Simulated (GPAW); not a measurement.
## Nb chain with an H atom on top of one atom: current against bias, fitted and tested on a withheld row

System: Nb chain with an H atom on top of one atom, 15 Nb and 1 H in the cell. Cell as run: a = 9.000, b = 9.000, c = 35.250 Å, angles 90.0, 90.0, 90.0°, 16 atoms. From the study “Ballistic transport through a Nb chain with an H atom on top of one atom, cheap and dear”.

Method: GPAW LCAO, PAW setups; Landauer transmission from Green's functions with principal layers (ASE), zero bias; GPAW LCAO, PAW setups; Landauer transmission from Green's functions with principal layers (ASE), zero bias (GPAW 26.7.0). Settings shared by all rows: DZP basis, PBE, grid spacing 0.2 Å, smearing width 0.1 eV, energies (-2, 2, 0.05) eV, broadening 0.0001 eV, 1×1×2 SCF mesh, 10 k-points along the leads, period 11.75 Å, temperature 77 K. The geometry was built from estimated bond lengths and not relaxed, so the numbers describe this model structure. The run had no spin polarisation, so a magnetic state, which chains and small molecules with open shells often have, wasn't tested. The currents use the zero-bias T(E) throughout, which holds only while the bias is small against the distance to the nearest feature.

Current through one cell, from the zero-bias transmission. not self-consistent under bias; the bias window is split evenly.

Results; the value marked ? is withheld:

```
bias (V)  current (μA)
     0.1          38.7
     0.2          77.5
     0.5             ?
       1         373.1
     1.5         539.5
       2         700.7
```

Choose a law, fit it, and give the withheld current (bias = 0.5 V).

**Law.** With a transmission fixed at zero bias and a window split evenly, the current is odd in the bias: the first term is the conductance and the next ones follow the change of the transmission across the window. In symbols, I = c1 V + c3 V³ + c5 V⁵, with current in μA.

**Fit.** Least squares on 5 rows gives c1 = 387.926, c3 = -16.631 and c5 = 1.8093.

```
bias (V)  computed     fit  computed − fit
     0.1      38.7   38.78           -0.08
     0.2      77.5   77.45            0.05
       1     373.1  373.10            0.00
     1.5     539.5  539.50            0.00
       2     700.7  700.70            0.00
```

In this fit the linear term is a conductance of 5.01 G₀ (G₀ = 77.48 μS).

**Prediction.** At bias = 0.5 V the law predicts 191.94 μA. The computed value is 193.4 μA, 1.46 above the prediction (0.8 % of it). The row lies between fitted rows, so this is an interpolation. The miss is 36 times the rms residual of the fit, 0.04.

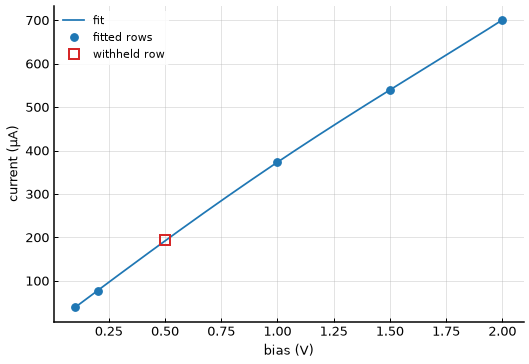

The rows, the fitted law and the withheld row.

Run time: 3.4 min on 1 thread of Arm Neoverse V2, shared host (GPAW, transmission, PBE, LCAO, Nb15H, 16 atoms, k-mesh 1×1×2, basis dzp, transverse mesh 1×1).

[Logs are printed without paths, hosts, clocks, repeated set-up lines and the standing remarks that a program may print on its own settings, such as how far it seeks lower states.]

[Hosts, paths, dates, database ids (printed as entryN), source tags and the programs' standing remarks are cut or masked in the printed files.]
